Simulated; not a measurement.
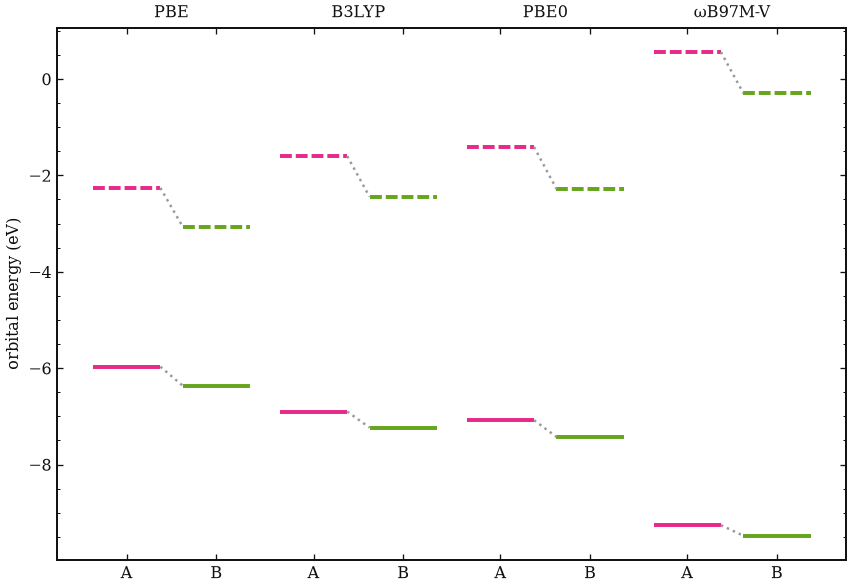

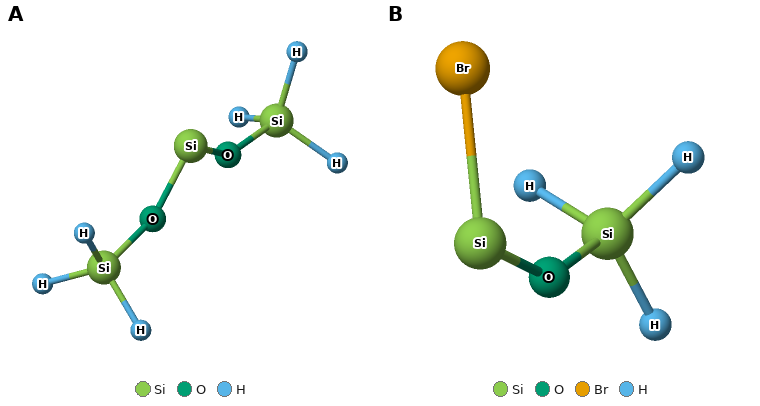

One change: A, Si₃H₆O₂ (SMILES [SiH3]O[Si]O[SiH3]), becomes B, Si₂H₃OBr (SMILES [SiH3]O[Si]Br). SiH₃O (bound through O) on Si is replaced by Br. HOMO (solid) and LUMO (dashed) computed in def2-TZVPP at PBE0-D4/def2-TZVP geometries, both minima by their frequencies, gas phase. Empty levels above zero depend strongly on the basis.

Question: What does the change do to HOMO and LUMO?

Answer: PBE: the HOMO falls by 0.40 eV, the LUMO falls by 0.81 eV, and the separation goes from 3.71 to 3.30 eV. B3LYP: the HOMO falls by 0.33 eV, the LUMO falls by 0.85 eV, and the separation goes from 5.30 to 4.79 eV. PBE0: the HOMO falls by 0.35 eV, the LUMO falls by 0.87 eV, and the separation goes from 5.67 to 5.15 eV. ωB97M-V: the HOMO falls by 0.22 eV, the LUMO falls by 0.85 eV, and the separation goes from 9.82 to 9.18 eV.

Question: Do the functionals agree on the effect?

Answer: They agree on the direction for both levels; the HOMO shift lies between −0.40 and −0.22 eV and the LUMO shift between −0.87 and −0.81 eV, while the separations themselves differ by up to 6.1 eV between functionals.

Known limits of this run: one conformer of each flexible molecule.
